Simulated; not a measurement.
```yaml
atoms:
  - { symbol: C, position_ang: [-0.6237, 0.8041, -1.1119] }
  - { symbol: Al, position_ang: [-0.0216, -0.7836, -0.1710] }
  - { symbol: C, position_ang: [0.8897, -0.4945, 1.6233] }
  - { symbol: O, position_ang: [0.9498, 0.6368, 2.0554] }
  - { symbol: H, position_ang: [-0.0882, 0.9237, -2.0600] }
  - { symbol: H, position_ang: [-0.4620, 1.7046, -0.5153] }
  - { symbol: H, position_ang: [-1.6872, 0.7412, -1.3636] }
  - { symbol: H, position_ang: [-0.2058, -2.2662, -0.7206] }
  - { symbol: H, position_ang: [1.3373, -1.3124, 2.2465] }
```

Geometry: PBE0-D4/def2-TZVP.

All numbers below come from RKS PBE0-D4/def2-TZVPP.

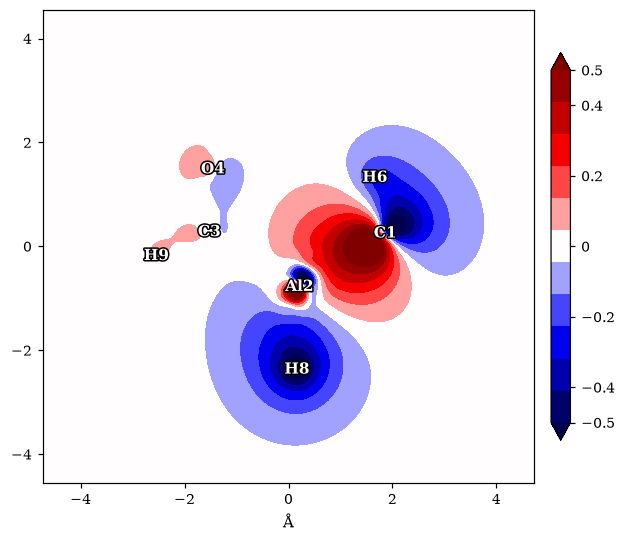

C2H5AlO (SMILES [CH3][AlH][CH]=O). The HOMO−1 on the plane of atoms C1, Al2 and C3 (values in Å⁻³ᐟ²; the overall sign is arbitrary).

Q: What is the character of this orbital?

A: Its weight (Hirshfeld) is mainly on C1 (about 40 %), Al2 (about 25 %) and H8 (about 20 %). Its energy is −8.34 eV.

Time and hardware: the PBE0-D4/def2-TZVPP single point behind this (9 atoms in its input) took 2.9 s of wall time on 2 threads of Arm Neoverse V1. Command: `dft run in.yaml --threads 2 --pin off --events-out ev --progress --plain --max-ram 4352MiB`. The host was shared, so the time is rough. The program was a development build.
